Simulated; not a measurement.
# Layer-resolved density of states of Pb(321)

The density of states of Pb(321), projected onto the atoms of each layer (PBE, 10 × 8 k-points in the plane). Symbols along the top name the layers, the dashed line is the Fermi level. The brightest or darkest 1 % of values share one colour.

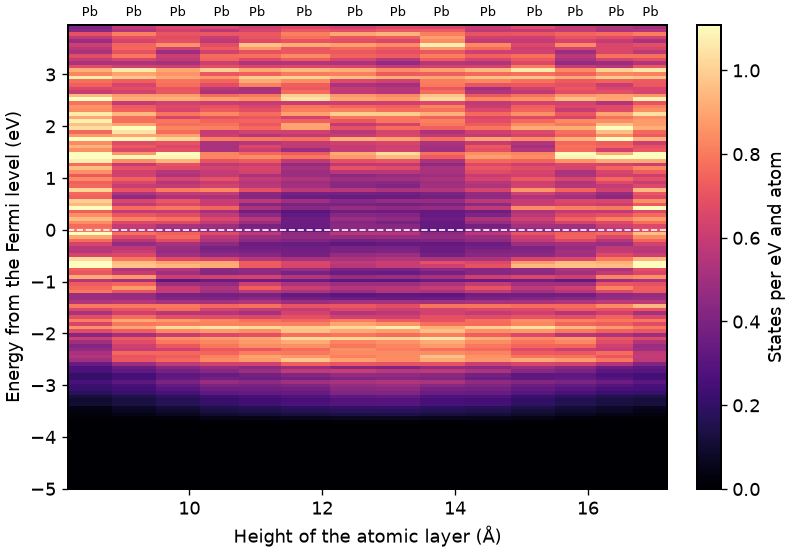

Within 1 eV of the Fermi level the lowest layer holds 0.87 states per eV and atom, the topmost 0.79 and the middle one 0.44. Of the filled states down to −5 eV, those at the surface spread less (root-mean-square width 0.87 eV) than those in the middle (0.92 eV), as atoms with fewer neighbours have narrower bands. Near the lower face the layers keep the bulk's spacing, near the upper one they are relaxed. Spin–orbit coupling is left out.

Unless a measurement is named, the values are calculated.

The run (SCF and DOS, PBE, Pb, 14 atoms, k-mesh 10×8×1, cutoff 420 eV) took 8.5 min on 4 threads of Arm Neoverse N1, shared host.
